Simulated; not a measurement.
The calculation's input:

```
crystal:
  periodic: [false, false, false]
  atoms:
    - { symbol: "N", position_ang: [2.14451, -1.38811, 1.22997] }
    - { symbol: C, position_ang: [1.14098, -1.02574, 0.81682] }
    - { symbol: O, position_ang: [0.02918, -0.65423, 0.38018] }
    - { symbol: Si, position_ang: [-0.69132, 0.56629, -0.46414] }
    - { symbol: H, position_ang: [-1.19495, -0.10962, -1.6527] }
    - { symbol: H, position_ang: [-0.88875, -0.94442, 0.61105] }
    - { symbol: H, position_ang: [0.29688, 1.59528, -0.76783] }
basis:
  gaussian: { orbitals: def2-SVP }
hamiltonian:
  xc: pbe0
  dispersion: d4
relax:
  f_tol: 0.02
  max_steps: 50
output:
  orbitals: {}
```

Run with:

```sh
dft run input.yaml --threads 1 --pin off --max-ram 2048MiB --backend cpu --events-out ev --progress --plain --runs-dir out
```

The fields are those of the relaxed geometry.

Method: RKS PBE0-D4/def2-SVP.

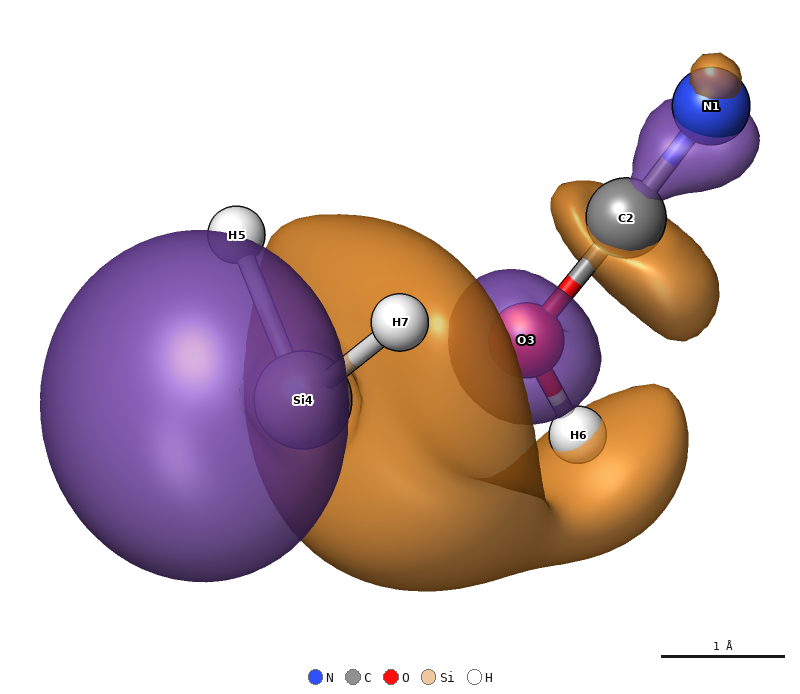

CH3NOSi. One frontier orbital at ±0.1 Å⁻³ᐟ² (orange and purple are the two phases), seen at a tilt.

Question: Which orbital is it: HOMO or LUMO?

Answer: The LUMO, at −1.98 eV. Its weight (Hirshfeld) is mainly on Si4 (about 65 %), O3 (about 10 %), H6 (about 10 %) and C2 (about 5 %).

Time and hardware: the PBE0-D4/def2-SVP relaxation behind this (7 atoms in its input) took 39 s (wall time) on one thread of Arm Neoverse V2, with a peak memory of 0.16 GiB. The host was shared, and the program was a development build.
